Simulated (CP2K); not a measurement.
**CH6FNSi (SMILES CN[SiH2]F): PBE/DZVP-MOLOPT-SR-GTH (core potential)**

What is the vertical singlet–triplet gap of CH6FNSi at PBE/DZVP-MOLOPT-SR-GTH (core potential)? 

Program for the calculation: CP2K 2026.2.

1 further run of the same task is left out (set aside as unsound or not needed).

## 1. The structure to begin with

CH6FNSi: 10 atoms, total charge 0, spin state singlet. As SMILES, `CN[SiH2]F`. The coordinates come from a PBE0-D4/def2-TZVP relaxation. This is one conformer, not always the lowest.

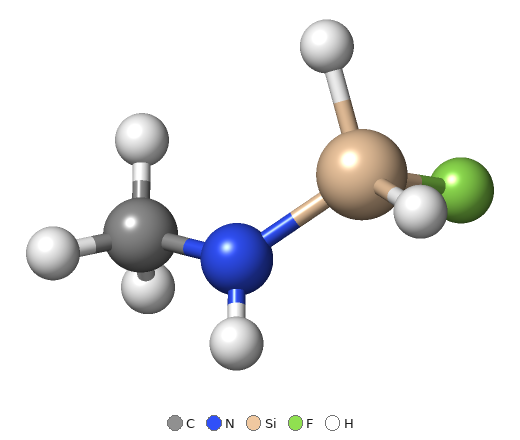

The structure, seen from a chosen angle (carbon grey, nitrogen blue, silicon light orange, fluorine green, hydrogen white).

## 2. The energy at PBE/DZVP-MOLOPT-SR-GTH (core potential)

File molecule.xyz:

```xyz
10

C     -0.849800     0.857200    -0.709100
N     -0.509200    -0.078400     0.343000
Si     1.025800    -0.740400     0.610900
F      1.444900    -1.904300    -0.413400
H     -1.310500     0.373600    -1.577700
H     -1.532000     1.630300    -0.344200
H      0.055800     1.360600    -1.055300
H     -1.307300    -0.518400     0.772500
H      1.028500    -1.356200     1.956800
H      2.036700     0.324700     0.419600
```

File mol.inp:

```
&GLOBAL
 PROJECT mol
 RUN_TYPE ENERGY
 PRINT_LEVEL MEDIUM
&END GLOBAL

&FORCE_EVAL
 METHOD Quickstep
 &DFT
  BASIS_SET_FILE_NAME BASIS_MOLOPT
  POTENTIAL_FILE_NAME GTH_POTENTIALS
  CHARGE 0
  MULTIPLICITY 1
  &QS
   METHOD GPW
   EPS_DEFAULT 1.0E-10
  &END QS
  &MGRID
   CUTOFF 400
   REL_CUTOFF 50
   NGRIDS 4
  &END MGRID
  &POISSON
   PERIODIC NONE
   POISSON_SOLVER MULTIPOLE
  &END POISSON
  &SCF
   SCF_GUESS ATOMIC
   EPS_SCF 1.0E-06
   MAX_SCF 150
   ADDED_MOS 10
   &DIAGONALIZATION
    ALGORITHM STANDARD
   &END DIAGONALIZATION
   &MIXING
    METHOD BROYDEN_MIXING
    ALPHA 0.3
    NBUFFER 8
   &END MIXING
  &END SCF
  &XC
   &XC_FUNCTIONAL PBE
   &END XC_FUNCTIONAL
  &END XC
  &PRINT
   &MOMENTS
    PERIODIC F
    REFERENCE COM
    MAX_MOMENT 1
   &END MOMENTS
   &MO ON
    ENERGIES T
    OCCUPATION_NUMBERS T
    NDIGITS 6
    &EACH
     QS_SCF 0
    &END EACH
    ADD_LAST NUMERIC
   &END MO
   &HIRSHFELD OFF
   &END HIRSHFELD
  &END PRINT
 &END DFT
 &SUBSYS
  &CELL
   ABC [angstrom] 10.6 10.5 10.5
   PERIODIC NONE
  &END CELL
  &TOPOLOGY
   COORD_FILE_NAME molecule.xyz
   COORD_FILE_FORMAT XYZ
   &CENTER_COORDINATES
   &END CENTER_COORDINATES
  &END TOPOLOGY
  &KIND C
   BASIS_SET DZVP-MOLOPT-SR-GTH-q4
   POTENTIAL GTH-PBE-q4
  &END KIND
  &KIND N
   BASIS_SET DZVP-MOLOPT-SR-GTH-q5
   POTENTIAL GTH-PBE-q5
  &END KIND
  &KIND Si
   BASIS_SET DZVP-MOLOPT-SR-GTH-q4
   POTENTIAL GTH-PBE-q4
  &END KIND
  &KIND F
   BASIS_SET DZVP-MOLOPT-SR-GTH-q7
   POTENTIAL GTH-PBE-q7
  &END KIND
  &KIND H
   BASIS_SET DZVP-MOLOPT-SR-GTH-q1
   POTENTIAL GTH-PBE-q1
  &END KIND
 &END SUBSYS
&END FORCE_EVAL
```

Started as:

```console
OMP_NUM_THREADS=1 cp2k.psmp mol.inp > mol.out
```

Standard output:

```text
CP2K| version string:                                       CP2K version 2026.2
[...]
 GLOBAL| Method name                                                        CP2K
[...]
 GLOBAL| Run type                                                         ENERGY
[...]
 DFT| Spin restricted Kohn-Sham (RKS) calculation                            RKS
 DFT| Multiplicity                                                             1
[...]
 DFT| Charge                                                                   0
[...]
 FUNCTIONAL| PBE:
 QS| Method:                                                                 GPW
[...]
 QS| Density cutoff [a.u.]:                                                200.0
[...]
 QS| Relative density cutoff [a.u.]:                                        25.0
[...]
                             - Atoms:                                         10
[...]
                             - Spherical basis functions:                     82
[...]
 Number of electrons:                                                         26
[...]
     1 NoMix/Diag. 0.30E+00    1.0     1.16600683       -46.5791514924 -4.66E+01
[...]
    18 Broy./Diag. 0.30E+00    1.3     0.00000069       -47.4311853409 -7.37E-06
  *** SCF run converged in    18 steps ***
[...]
  Overlap energy of the core charge distribution:               0.00000098993596
  Self energy of the core charge distribution:               -121.21889567023082
  Core Hamiltonian energy:                                     35.15552093327405
  Hartree energy:                                              51.03052406085456
  Exchange-correlation energy:                                -12.39833565476406
  Total energy:                                               -47.43118534093032
[...]
                     Mulliken Population Analysis
 #  Atom  Element  Kind  Atomic population                           Net charge
       1     C        1          4.248203                             -0.248203
       2     N        2          5.117417                             -0.117417
       3     Si       3          3.763279                              0.236721
       4     F        4          7.340146                             -0.340146
       5     H        5          0.916304                              0.083696
       6     H        5          0.917273                              0.082727
       7     H        5          0.916813                              0.083187
       8     H        5          0.885142                              0.114858
       9     H        5          0.947561                              0.052439
      10     H        5          0.947863                              0.052137
 # Total charge                             26.000000                 -0.000000
[...]
  Dipole moment [Debye]
    X= -0.1671124E+01 Y=  0.1214654E+01 Z=  0.3224191E+00  Total=      2.0909312
 ENERGY| Total FORCE_EVAL ( QS ) energy [hartree]            -47.431185340930320
[...]
```

Run time: 24 s. Hardware: 1 thread of Arm Neoverse V2, shared host; peak memory 1.5 GiB.

## 3. The triplet, same level

molecule.xyz is that of step 2.

File run.inp:

```
&global
  project run
  run_type ENERGY
  print_level MEDIUM
&end

&force_eval
  method QUICKSTEP
  &dft
    basis_set_file_name BASIS_MOLOPT
    potential_file_name GTH_POTENTIALS
    multiplicity 3
    spin_polarized T
    &qs
      method GPW
      eps_default 1.0E-10
    &end
    &mgrid
      cutoff 400
      rel_cutoff 50
      ngrids 4
    &end
    &poisson
      periodic NONE
      poisson_solver MULTIPOLE
    &end
    &scf
      scf_guess ATOMIC
      eps_scf 1.0E-05
      max_scf 40
      &ot
        minimizer DIIS
        preconditioner FULL_ALL
      &end
      &outer_scf
        eps_scf 1.0E-05
        max_scf 2
      &end
    &end
    &xc
      &xc_functional PBE
      &end
    &end
    &print
      &moments
        periodic F
        reference COM
        max_moment 1
      &end
      &mo_cubes
        nlumo 2
        nhomo -1
        write_cube F
      &end
      &hirshfeld OFF
      &end
    &end
  &end
  &subsys
    &cell
      abc 10.6 10.5 10.5
      periodic NONE
    &end
    &topology
      coord_file_name molecule.xyz
      coord_file_format XYZ
      &center_coordinates
      &end
    &end
    &kind C
      basis_set DZVP-MOLOPT-SR-GTH-q4
      potential GTH-PBE-q4
    &end
    &kind N
      basis_set DZVP-MOLOPT-SR-GTH-q5
      potential GTH-PBE-q5
    &end
    &kind Si
      basis_set DZVP-MOLOPT-SR-GTH-q4
      potential GTH-PBE-q4
    &end
    &kind F
      basis_set DZVP-MOLOPT-SR-GTH-q7
      potential GTH-PBE-q7
    &end
    &kind H
      basis_set DZVP-MOLOPT-SR-GTH-q1
      potential GTH-PBE-q1
    &end
  &end
&end
```

Started as:

```console
OMP_NUM_THREADS=1 cp2k.psmp run.inp > run.out
```

Standard output, shortened:

```text
CP2K| version string:                                       CP2K version 2026.2
[...]
 GLOBAL| Method name                                                        CP2K
[...]
 GLOBAL| Run type                                                         ENERGY
[...]
 DFT| Spin unrestricted (spin-polarized) Kohn-Sham calculation               UKS
 DFT| Multiplicity                                                             3
[...]
 DFT| Charge                                                                   0
[...]
 FUNCTIONAL| PBE:
 QS| Method:                                                                 GPW
[...]
 QS| Density cutoff [a.u.]:                                                200.0
[...]
 QS| Relative density cutoff [a.u.]:                                        25.0
[...]
                             - Atoms:                                         10
[...]
                             - Spherical basis functions:                     82
[...]
 Number of electrons:                                                         14
[...]
     1 OT DIIS     0.15E+00    1.7     0.09100038       -44.2498370527 -4.42E+01
[...]
    39 OT DIIS     0.15E+00    2.0     0.00000949       -47.1862674737 -9.57E-08
  *** SCF run converged in    39 steps ***
[...]
  Overlap energy of the core charge distribution:               0.00000098993596
  Self energy of the core charge distribution:               -121.21889567023082
  Core Hamiltonian energy:                                     35.23701755533123
  Hartree energy:                                              51.13056567208063
  Exchange-correlation energy:                                -12.33495602082950
  Total energy:                                               -47.18626747371250
[...]
                     Mulliken Population Analysis
 #  Atom  Element  Kind  Atomic population (alpha,beta) Net charge  Spin moment
       1     C        1         2.131910     2.065140    -0.197050     0.066770
       2     N        2         2.836666     1.978289     0.185045     0.858378
       3     Si       3         2.487751     1.700189    -0.187940     0.787562
       4     F        4         3.656523     3.636122    -0.292645     0.020401
[...]
  Dipole moment [Debye]
    X= -0.4255216E+01 Y=  0.2854620E+01 Z= -0.1268048E+01  Total=      5.2786045
[...]
 HOMO - LUMO gap [eV] :    0.479507
 ENERGY| Total FORCE_EVAL ( QS ) energy [hartree]            -47.186267473712505
[...]
```

Wall time 78 s (1 thread of Arm Neoverse V2, shared host); peak memory 1.1 GiB.

## 4. What came out

At PBE/DZVP-MOLOPT-SR-GTH (core potential):

| quantity | value |
| --- | --- |
| singlet: total energy | -47.43119 Eh |
| singlet: dipole moment | 2.09 D |
| singlet: HOMO energy | -5.96 eV |
| singlet: LUMO energy | 0.48 eV |
| singlet: HOMO–LUMO gap | 6.44 eV |
| triplet: total energy | -47.18627 Eh |
| triplet: dipole moment | 5.28 D |
| triplet: HOMO energy (highest over α and β) | -0.12 eV |
| triplet: ⟨S²⟩ | 2.005 |
| vertical energy of the triplet above the singlet | 6.665 eV |

What this shows: At this shape the triplet lies 6.66 eV (643 kJ/mol) above the singlet.
